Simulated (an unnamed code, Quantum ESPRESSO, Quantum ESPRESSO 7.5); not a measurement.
# honeycomb AlAs, 2 layers, AB stacking against a metal electrode

How does the Fermi level of honeycomb AlAs, 2 layers, AB stacking move as charge is added against a counter-electrode?

Method: plane-wave DFT, LDA, GBRV ultrasoft pseudopotentials (geometry by the unnamed code with PAW datasets; geometry under PBE-D3(BJ)), in Quantum ESPRESSO 7.5.

## Step 1: Set-up

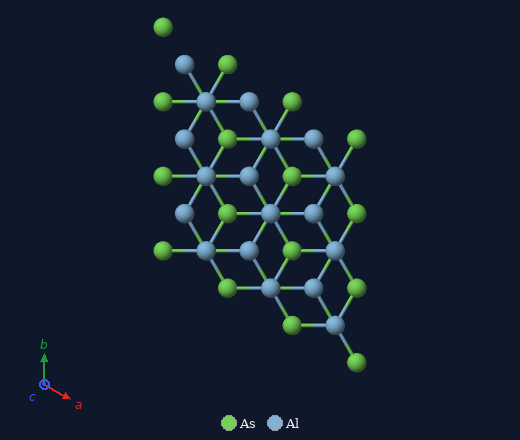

Start, viewed from above; arsenic green, aluminium light blue. 3×3×1 cells are drawn. Bonds to atoms that aren't drawn are left out. Some periodic images of atoms are drawn too.

The cell holds 4 atoms: 2 As and 2 Al. Its edges and angles: a = 4.070 Å, b = 4.070 Å, c = 20.300 Å, α = 90.0°, β = 90.0°, γ = 120.0°. It derives from AlAs. Vacuum lies along c.

This sheet is a model structure: its symmetry is held, and its stability is not tested here.

## Step 2: Relaxation with the unnamed code

The geometry comes first, from a plane-wave PAW code, so that the later runs on this slab share one structure.

input.yaml

```yaml
crystal:
  lattice:
    - [4.07, 0.0, 0.0]
    - [-2.035, 3.5247233934, 0.0]
    - [0.0, 0.0, 20.3]
  atoms:
    - { symbol: As, position: [0.6666666667, 0.3333333333, 0.39408867] }
    - { symbol: Al, position: [0.3333333333, 0.6666666667, 0.4187192118] }
    - { symbol: As, position: [0.0, 0.0, 0.5812807882] }
    - { symbol: Al, position: [0.6666666667, 0.3333333333, 0.60591133] }
kpoints:
  mp_grid: { grid: [12, 12, 1] }
hamiltonian:
  xc: pbe
  dispersion: d3bj
scf:
  occupations: { method: fermi_dirac, width: 0.05 }
  convergence: { dr2_threshold: 1.0e-08 }
efield:
  axis: 3
  dipole_correction: true
  ramp_position: 0.97
  ramp_width: 0.04
relax:
  f_tol: 0.01
  cell: { fix: [c, alpha, beta] }
output:
  write_potential: true
  write_density: true
  volumetric_format: npy
```

Started as:

```sh
$ dft run input.yaml --threads 4 --pin off --max-ram 8192MiB --backend cpu --events-out ev --progress --plain --runs-dir out
```

Numbers of over 12 decimals in the logs are rounded to 6 here.

The program printed:

```text
Warning: relax.cell: scf.convergence.dr2_threshold = 1e-8 eV is looser than the 4e-10 eV advised for a relaxation that steers and ends on the stress (1e-10 eV for each atom of the cell: 4). What an SCF threshold leaves in a stress goes as its square root, and in the free energy as the threshold itself, and one threshold admits the most on a small cell: [figures from the program's tests cut] Set scf.convergence.dr2_threshold to 4e-10 eV or tighter. The threshold is an SCF's pass mark: one that does not reach it within its budget of iterations ends unconverged, or closes short of it on a stop that the run arms, and scf.convergence.dr2_threshold's page says what that costs each kind of run
Engine: dft, aarch64-unknown-linux-gnu
Pseudopotentials: kind: paw
Pseudopotential: As, paw, valence charge 15, recommended cutoff 420 eV (normal), As.paw
Pseudopotential: Al, paw, valence charge 3, recommended cutoff 420 eV (normal), Al.paw
Functional definition: PBE
  parameter kappa = 0.804
  parameter beta = 0.066725
  exchange = pbe_x(kappa = kappa, mu = beta*pi^2/3)
  correlation = pbe_c(beta = beta)
Crystal: 4 atoms, lattice volume = 291.216 Å³
Basis set: ecut = 420 eV, 5659 PW (Γ), exchange–correlation on 60×60×288 points (8 copies of the dense FFT grid, shifted against one another)
Bands: 22, of which v1, the nominal top of the filled ones, is band 18 counted from 1 (17 counted from 0)
Symmetry: 6 space group operations
Space group: P3m1 (ITA 156), of the structure as read, at distance tolerance 6.6e-5 Å
k-points: 19 of 144 (time reversal used)
Non-local potential: As, projectors of the file, l = 0: 2, l = 1: 2, l = 2: 3, l = 3: 1
Non-local potential: Al, projectors of the file, l = 0: 2, l = 1: 2, l = 2: 1
PAW form: soft (Blöchl's): semilocal exchange-correlation on the pseudo side does not see the compensation charge
PAW one-centre angular grid: As, 590 points (default); XC on 64 Gauss nodes
PAW one-centre angular grid: Al, 110 points (default); XC on 64 Gauss nodes
Initial density: superposition of atomic densities (neutral atoms: chi_scale 0, normalization atom), corrected by the library's trained network
Initial wavefunctions: pseudopotential atomic-orbital guess
Functional: x = pbe(κ = 0.804, μ = 0.219515), c = pbe(β = 0.066725)
SCF iter   1: F=—  HF=-10788.016413 eV  |F-HF|=—  |Δ(HF+E_count)|=         —  Δρ=2.01e-3  dr2=2.56e-2  ethr=1.77e-3  p=0.100 e·Å  D=6.22e-2 V/Å  ΔV_dip=-1.26 eV  dr2_dipole=3.80e-3  V_vac-E_F(+/−)=3.71/4.97 eV  ⟨swp⟩=7.6  Hψ=2270  notcnv=0
efield: sawtooth ramp at fractional position 0.9700 (set: `efield.ramp_position`, or a place that a band, a saddle search or an elastic batch's reference lends), width 0.0400; the density the first Hamiltonian is built on has a dipole p = 0.100 e·Å; the dipole correction subtracts the counter field D = 6.22e-2 V/Å, which shifts the + side's vacuum level by -1.26 eV against the − side's; the planar-averaged density in the ramp window peaks in size at 1.4e-5 e/Å³
preconditioner: auto → Resta (q_TF=auto, 1.926 Å⁻¹)  ε∞=2.4  [insulator: Δε(μ)=1.256 eV  Ē_g=7.332 eV  σ=0.050 eV  W_gap=1.00  n_scr=42 (ndim 8)  ℏωp=8.7 eV  f_vac=0.593  D(μ)=0.00/eV (n_scr^D=0)  ε∞_Penn≈2.4  vacuum switching on, ρ_ref=3.9e-3 e/Å³]
SCF iter   2: F=—  HF=-10788.013519 eV  |F-HF|=—  |Δ(HF+E_count)|=   2.89e-3  Δρ=1.07e-3  dr2=6.60e-3  ethr=7.12e-5  p=0.125 e·Å  D=7.75e-2 V/Å  ΔV_dip=-1.57 eV  dr2_dipole=9.57e-4  V_vac-E_F(+/−)=3.60/5.17 eV  ⟨swp⟩=2.3  Hψ=706  notcnv=0
SCF iter   3: F=—  HF=-10788.013319 eV  |F-HF|=—  |Δ(HF+E_count)|=   2.00e-4  Δρ=5.35e-4  dr2=2.33e-3  ethr=1.83e-5  p=0.112 e·Å  D=6.98e-2 V/Å  ΔV_dip=-1.42 eV  dr2_dipole=4.64e-4  V_vac-E_F(+/−)=3.71/5.13 eV  ⟨swp⟩=2.1  Hψ=565  notcnv=0
SCF iter   4: F=—  HF=-10788.013355 eV  |F-HF|=—  |Δ(HF+E_count)|=   3.61e-5  Δρ=1.49e-4  dr2=1.11e-4  ethr=6.47e-6  p=0.117 e·Å  D=7.30e-2 V/Å  ΔV_dip=-1.48 eV  dr2_dipole=2.23e-5  V_vac-E_F(+/−)=3.71/5.19 eV  ⟨swp⟩=2.0  Hψ=501  notcnv=0
SCF iter   5: F=—  HF=-10788.013414 eV  |F-HF|=—  |Δ(HF+E_count)|=   5.84e-5  Δρ=4.41e-5  dr2=1.47e-5  ethr=3.09e-7  p=0.115 e·Å  D=7.17e-2 V/Å  ΔV_dip=-1.46 eV  dr2_dipole=7.81e-8  V_vac-E_F(+/−)=3.72/5.18 eV  ⟨swp⟩=2.0  Hψ=570  notcnv=0
SCF iter   6: F=—  HF=-10788.013417 eV  |F-HF|=—  |Δ(HF+E_count)|=   3.52e-6  Δρ=1.62e-5  dr2=1.85e-6  ethr=4.07e-8  p=0.115 e·Å  D=7.14e-2 V/Å  ΔV_dip=-1.45 eV  dr2_dipole=3.44e-8  V_vac-E_F(+/−)=3.73/5.18 eV  ⟨swp⟩=2.0  Hψ=532  notcnv=0
SCF iter   7: F=—  HF=-10788.013440 eV  |F-HF|=—  |Δ(HF+E_count)|=   2.30e-5  Δρ=6.39e-6  dr2=1.89e-7  ethr=5.15e-9  p=0.115 e·Å  D=7.14e-2 V/Å  ΔV_dip=-1.45 eV  dr2_dipole=2.61e-9  V_vac-E_F(+/−)=3.72/5.17 eV  ⟨swp⟩=2.8  Hψ=723  notcnv=0
SCF iter   8: F=—  HF=-10788.013441 eV  |F-HF|=—  |Δ(HF+E_count)|=   1.86e-7  Δρ=1.58e-6  dr2=1.04e-8  ethr=5.26e-10  p=0.115 e·Å  D=7.14e-2 V/Å  ΔV_dip=-1.45 eV  dr2_dipole=7.84e-11  V_vac-E_F(+/−)=3.72/5.17 eV  ⟨swp⟩=2.0  Hψ=760  notcnv=0
SCF iter   9: F=-10788.013441 eV  HF=-10788.013441 eV  |F-HF|=1.50e-9  |Δ(HF+E_count)|=   5.01e-9  Δρ=5.01e-7  dr2=9.14e-10  ethr=2.78e-11  p=0.115 e·Å  D=7.14e-2 V/Å  ΔV_dip=-1.45 eV  dr2_dipole=8.22e-13  V_vac-E_F(+/−)=3.72/5.17 eV  ⟨swp⟩=8.2  Hψ=2491  notcnv=0
SCF 1 converged in 9 iterations: F = -10788.013441 eV  dr2 = 9.14e-10
  greatest PAW one-centre occupation: 0.999 electrons in one spin orbital (limit 2), on the As atom at site 2 (counted from 0), in its partial waves of l = 2
relax step   1: F+E_penalty+E_count = -10788.01344059 eV  Δ(F+E_penalty+E_count) = +0.000e0 eV  max|allowed force component| = 1.893e-1 eV/Å  Δτ_max = 0.0000 Å  P = -0.640 GPa  Ω = 291.216 Å³  fix = [c, alpha, beta]  reactions: c -0.318 GPa  (9 SCF iters, accepted)
Crystal: 4 atoms, lattice volume = 286.868 Å³
Basis set: ecut = 420 eV, 5635 PW (Γ), exchange–correlation on 60×60×288 points (8 copies of the dense FFT grid, shifted against one another)
Initial density: handed on by an earlier stage of this run
Initial wavefunctions: those handed on with the density
iter 1 solved again at ethr=4.63e-4 eV; its pass at ethr=3.10e-3 eV (dr2=1.67e-1 eV) is discarded
SCF iter   1: F=—  HF=-10788.064346 eV  |F-HF|=—  |Δ(HF+E_count)|=         —  Δρ=5.55e-3  dr2=1.67e-1  ethr=4.63e-4  p=0.113 e·Å  D=7.14e-2 V/Å  ΔV_dip=-1.45 eV  dr2_dipole=7.38e-5  V_vac-E_F(+/−)=3.84/5.29 eV  ⟨swp⟩=1.1  Hψ=2955  notcnv=0
[...]
relax step  11: F+E_penalty+E_count = -10788.69061542 eV  Δ(F+E_penalty+E_count) = +4.003e-2 eV  max|allowed force component| = 7.841e-1 eV/Å  Δτ_max = 0.1957 Å  P = +0.302 GPa  Ω = 274.098 Å³  energy of the carried Pulay correction = +9.829e-4 eV  fix = [c, alpha, beta]  (9 SCF iters, rejected (line search))
relax step  12: F+E_penalty+E_count = -10788.73513604 eV  Δ(F+E_penalty+E_count) = -4.494e-3 eV  max|allowed force component| = 4.589e-1 eV/Å  Δτ_max = 0.0953 Å  P = -0.063 GPa  Ω = 272.769 Å³  energy of the carried Pulay correction = +1.062e-3 eV  fix = [c, alpha, beta]  reactions: c -0.493 GPa  (9 SCF iters, accepted)
relax step  13: F+E_penalty+E_count = -10788.75342641 eV  Δ(F+E_penalty+E_count) = -1.829e-2 eV  max|allowed force component| = 3.635e-2 eV/Å  Δτ_max = 0.0590 Å  P = -0.005 GPa  Ω = 275.296 Å³  energy of the carried Pulay correction = +9.122e-4 eV  fix = [c, alpha, beta]  reactions: c +0.013 GPa  (8 SCF iters, accepted)
relax step  14: F+E_penalty+E_count = -10788.75355067 eV  Δ(F+E_penalty+E_count) = -1.243e-4 eV  max|allowed force component| = 1.740e-3 eV/Å  Δτ_max = 0.0056 Å  P = -0.003 GPa  Ω = 275.325 Å³  energy of the carried Pulay correction = +9.105e-4 eV  fix = [c, alpha, beta]  reactions: c +0.000 GPa  (6 SCF iters, accepted)
Basis set: ecut = 420 eV, 5455 PW (Γ), exchange–correlation on 54×54×288 points (8 copies of the dense FFT grid, shifted against one another)
Initial wavefunctions: pseudopotential atomic-orbital guess (no wavefunctions were taken with the density)
iter 1 solved again at ethr=1.33e-6 eV; its pass at ethr=3.10e-3 eV (dr2=4.78e-4 eV) is discarded
SCF iter   1: F=—  HF=-10788.752920 eV  |F-HF|=—  |Δ(HF+E_count)|=         —  Δρ=1.68e-5  dr2=1.69e-7  ethr=1.33e-6  p=-0.043 e·Å  D=-2.83e-2 V/Å  ΔV_dip=0.58 eV  dr2_dipole=1.42e-12  V_vac-E_F(+/−)=5.41/4.83 eV  ⟨swp⟩=3.6  Hψ=3491  notcnv=0
efield: sawtooth ramp at fractional position 0.9700 (set: `efield.ramp_position`, or a place that a band, a saddle search or an elastic batch's reference lends), width 0.0400; the density the first Hamiltonian is built on has a dipole p = -0.043 e·Å; the dipole correction subtracts the counter field D = -2.83e-2 V/Å, which shifts the + side's vacuum level by +0.58 eV against the − side's; the planar-averaged density in the ramp window peaks in size at 3.2e-7 e/Å³
eigensolver tolerance schedule: the retry pair's looser diagonalisation over-reported the residual by 2822.93 of it (diagonalisation noise at an unbounded share of the residual, at the tolerance the schedule requests for it); recorded, not acted on — ethr = c·dr2/N_el stays at c = 1.0e-1
preconditioner: auto → Resta (q_TF=auto, 1.944 Å⁻¹)  ε∞=2.3  [insulator: Δε(μ)=0.533 eV  Ē_g=7.768 eV  σ=0.050 eV  W_gap=0.99  n_scr=42 (ndim 8)  ℏωp=9.0 eV  f_vac=0.640  D(μ)=0.01/eV (n_scr^D=0)  ε∞_Penn≈2.3  vacuum switching on, ρ_ref=4.4e-3 e/Å³]
SCF iter   2: F=—  HF=-10788.752854 eV  |F-HF|=—  |Δ(HF+E_count)|=   6.64e-5  Δρ=1.01e-5  dr2=1.16e-7  ethr=4.71e-10  p=-0.043 e·Å  D=-2.83e-2 V/Å  ΔV_dip=0.58 eV  dr2_dipole=2.67e-11  V_vac-E_F(+/−)=5.41/4.83 eV  ⟨swp⟩=3.3  Hψ=1040  notcnv=0
SCF iter   3: F=—  HF=-10788.752854 eV  |F-HF|=—  |Δ(HF+E_count)|=   2.27e-7  Δρ=4.15e-6  dr2=2.47e-8  ethr=3.22e-10  p=-0.043 e·Å  D=-2.83e-2 V/Å  ΔV_dip=0.58 eV  dr2_dipole=2.67e-11  V_vac-E_F(+/−)=5.41/4.83 eV  ⟨swp⟩=2.0  Hψ=570  notcnv=0
SCF iter   4: F=-10788.752854 eV  HF=-10788.752854 eV  |F-HF|=3.51e-10  |Δ(HF+E_count)|=   3.25e-8  Δρ=1.04e-6  dr2=2.14e-9  ethr=2.78e-11  p=-0.043 e·Å  D=-2.83e-2 V/Å  ΔV_dip=0.58 eV  dr2_dipole=2.78e-10  V_vac-E_F(+/−)=5.41/4.83 eV  ⟨swp⟩=11.6  Hψ=2903  notcnv=0
SCF 15 converged in 4 iterations: F = -10788.752854 eV  dr2 = 2.14e-9
relax step  15: F+E_penalty+E_count = -10788.75285416 eV  Δ(F+E_penalty+E_count) = +6.965e-4 eV  max|allowed force component| = 1.873e-3 eV/Å  Δτ_max = 0.0000 Å  P = -0.006 GPa  Ω = 275.325 Å³  fix = [c, alpha, beta]  reactions: c -0.001 GPa  stress off target by 8.35e-3 GPa on what of the cell is left free  SCF on the basis re-selected at this cell (its energy is not comparable with the rows above)  (4 SCF iters)
basis re-selected at this cell: Δ(F+E_penalty+E_count) = +6.965e-4 eV, ΔP = -0.003 GPa vs the last step (what re-selecting the basis moved, of the pressure what is left beyond the Pulay correction that the steps carried, after the strain that the cell walked since its last selection, with what the two solves' SCF thresholds leave and, on support functions, any second-order correction that the steps lacked; it is no measure of the basis error at this ecutwfc). The dense FFT grid was sized anew with the basis: this SCF ran on 27×27×144 points, the steps before it on 30×30×144, so part of this shift can come from that change (see relax.cell in the input reference). [rest of the remark cut]
SCF converged after 4 iterations
Free energy (F): -10788.752854 eV
Harris-Foulkes:  -10788.752854 eV  (|F-HF|=3.51e-10)
Internal energy: -10788.752662 eV  (E = F + TS)
E sigma→0 (E₀):  -10788.752758 eV
Entropy (-TS):   -0.000192 eV (-0.048 meV/atom)
Fermi energy:    -1.244327 eV
Dipole field:    D = -0.028323 V/Å  (p = -0.043094 e·Å, saw-weighted, corrected)
Work function:   Φ+ = 5.4076 eV   Φ− = 4.8326 eV
Levels:          The Fermi level and band energies are counted from a zero that moves with the ramp; work functions are not
--- Per-component energies (eV) ---
  E_band       = -816.754360
  E_kinetic    = 251.419251
  E_local      = -18594.881043  (includes V_loc(G=0)·N_el)
  E_nonlocal   = -1320.889288
  E_hartree    = 9302.637752
  E_xc         = -237.250843
  E_vxc        = -215.421919  (∫ρ·V_xc dr)
  E_paw        = -4604.617503  (= ΣΔE_a)
  E_vpaw       = 457.531896  (= ΣTr[D̂ρ^β])
  E_aug_tail   = 0.000011  (compensation charges beyond the density's cutoff)
  E_efield     = 0.000610  (sawtooth field / dipole correction)
  E_vefield    = 0.211425  (∫n·V_field dr)
  E_ewald      = 4415.755767
  E_disp       = -0.927377  (pairwise vdW)
  E_smearing   = -0.000192  (= −TS)
  E_closure    = 0.000000  (closes the sum)
  Σ components = -10788.752854   (vs F -10788.752854, Δ=0.00e0)
--- Forces (eV/Å), atoms counted from 1 ---
  atom   1  As     0.00000000    -0.00000000     0.00038001
  atom   2  Al     0.00000000     0.00000000    -0.00187543
  atom   3  As    -0.00000000    -0.00000000     0.00162911
  atom   4  Al     0.00000000     0.00000000    -0.00014370
  max |Σ_I F_I| component: 1.00e-5 eV/Å
--- Stress (GPa, compression-positive) ---
       -0.008352       0.000000       0.000000
        0.000000      -0.008352       0.000000
       -0.000000       0.000000      -0.001478
  P = ⅓ Tr σ = -0.0061 GPa (-0.061 kbar)
--- Band table (eV; the first three rows and the last of 19) ---
  k-point 0: bands = [... 14 lower, -2.2759, -2.2759, -1.5055, -1.5055, 0.2964, 0.8995, 2.2324, 2.2324]
  k-point 1: bands = [... 14 lower, -2.4338, -2.2798, -2.0202, -1.5695, 0.7362, 1.2586, 2.0391, 2.4375]
  k-point 2: bands = [... 14 lower, -2.9763, -2.7805, -2.1597, -1.7661, 0.5784, 1.6695, 2.1553, 2.9370]
  k-point 18: bands = [... 14 lower, -5.2662, -4.6879, -3.2247, -2.0266, -0.5454, 1.9936, 2.7826, 4.9456]
--- Relaxed structure (14 steps of the walk, 13 accepted, 1 SCFs on fresh bases) ---
  F+E_penalty+E_count = -10788.75285416 eV   max|allowed force component| = 1.873e-3 eV/Å   (the final SCF, on the basis selected at the relaxed cell)
  cell:  # Å, volume = 275.3254 Å³
    - [3.957398, 0, 0]
    - [-1.978699, 3.427208, 0]
    - [0, 0, 20.3]
  atoms:
    - { symbol: As, position: [0.666667, 0.333333, 0.411562] }
    - { symbol: Al, position: [0.333333, 0.666667, 0.453773] }
    - { symbol: As, position: [1.7347234758152484e-17, -9.251858538489121e-17, 0.588905] }
    - { symbol: Al, position: [0.666667, 0.333333, 0.545760] }
```

Elapsed: 38 s, on 4 threads of Arm Neoverse V1, shared host; peak memory 0.69 GiB.

The steps of the relaxation:

```tsv
step	energy less that of the first step (eV)	largest force component (eV/Å)	pressure (GPa)	volume (Å³)
1	0.0000	0.1893	-0.64	291.22
2	-0.0419	0.1070	-0.10	286.87
3	-0.0455	0.0456	0.07	284.93
4	-0.0473	0.0797	0.06	286.82
5	-0.0524	0.0655	0.03	287.99
6	-0.0760	0.2437	-0.08	290.29
7	-0.1990	0.6204	-0.34	292.41
8	-0.3954	0.6189	-0.62	292.09
9	-0.5703	0.5996	-0.71	287.12
10	-0.7172	0.2480	-0.29	279.68
11	-0.6772	0.7841	0.30	274.10
12	-0.7217	0.4589	-0.06	272.77
13	-0.7400	0.0364	-0.01	275.30
14	-0.7401	0.0017	0.00	275.33
15*	-0.7394	0.0019	-0.01	275.33
```

Relaxation steps marked * repeat the geometry before them on a plane-wave basis chosen anew for their cell, so energy and pressure can jump there. Relaxation step 11 was tried and not accepted.

Forces are held to the 6 operations that the run works with; a distortion that breaks them can't arise in this run.

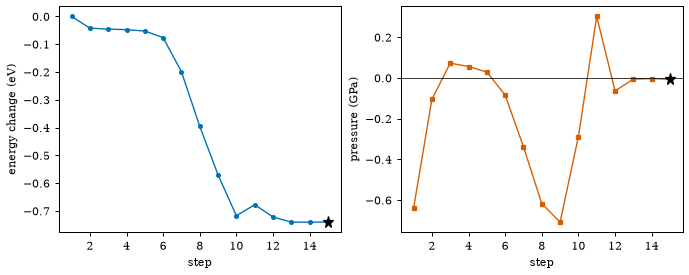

Energy and pressure along the relaxation. Stars mark steps on a basis chosen anew.

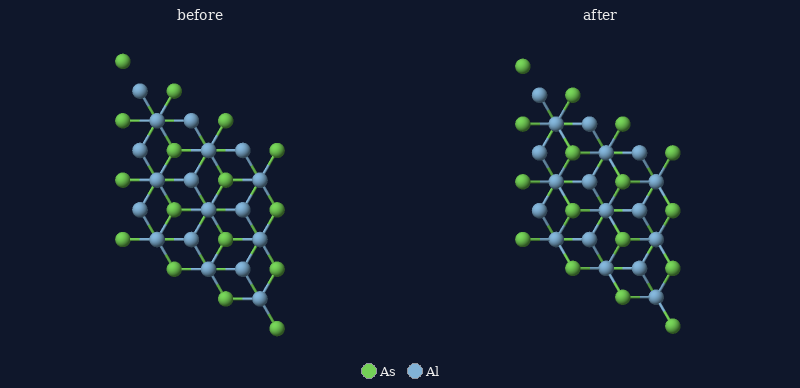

The structure before and after the relaxation, drawn at the same scale. Bonds to atoms that aren't drawn are left out.

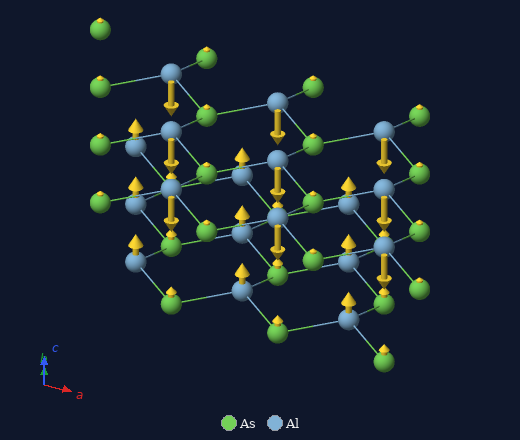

Displacements in the relaxation, scaled, measured against the changing cell; the longest in the cell stands for 1.22 Å. Bonds to atoms that aren't drawn are left out. 3×3×1 cells are drawn. Some periodic images of atoms are drawn too.

```tsv
cell as run	before	after	change
a (Å)	4.070	3.957	-2.8 %
b (Å)	4.070	3.957	-2.8 %
```

The atoms that moved most (Å, along periodic axes as changes of fractional coordinates times the final cell, across vacuum about the mean position):

```tsv
atom	dx	dy	dz	length
Al4	0.000	0.000	-1.221	1.221
Al2	0.000	0.000	0.712	0.712
As1	0.000	0.000	0.355	0.355
As3	0.000	0.000	0.155	0.155
```

The relaxed structure:

```xyz
4
Lattice="3.9574 0.0000 0.0000 -1.9787 3.4272 0.0000 0.0000 0.0000 20.3000" Properties=species:S:1:pos:R:3
As    1.9787    1.1424    8.3547
Al    0.0000    2.2848    9.2116
As    0.0000    0.0000   11.9548
Al    1.9787    1.1424   11.0789
```

Read from the output:

- free energy: -10788.7529 eV
- energy at zero smearing: -10788.7528 eV
- Fermi energy: -1.244 eV
- gap by band count: 0.5332 eV
- symmetry operations: 6
- dipole along the normal: -0.04309 e·Å
- vacuum level at the upper face over a Fermi level inside the gap: 5.408 eV
- vacuum level at the lower face over a Fermi level inside the gap: 4.833 eV

(Continued in part 2 of 4.)

[Logs are printed without paths, hosts, clocks, repeated set-up lines and the standing remarks that a program may print on its own settings, such as how far it seeks lower states.]

[Hosts, paths, dates, database ids (printed as entryN), source tags and the programs' standing remarks are cut or masked in the printed files.]

[Maps of the electrostatic potential energy from the unnamed code leave out the sawtooth potential of an applied field or a dipole correction, so their vacuum need not be flat; planar profiles and work functions include it.]
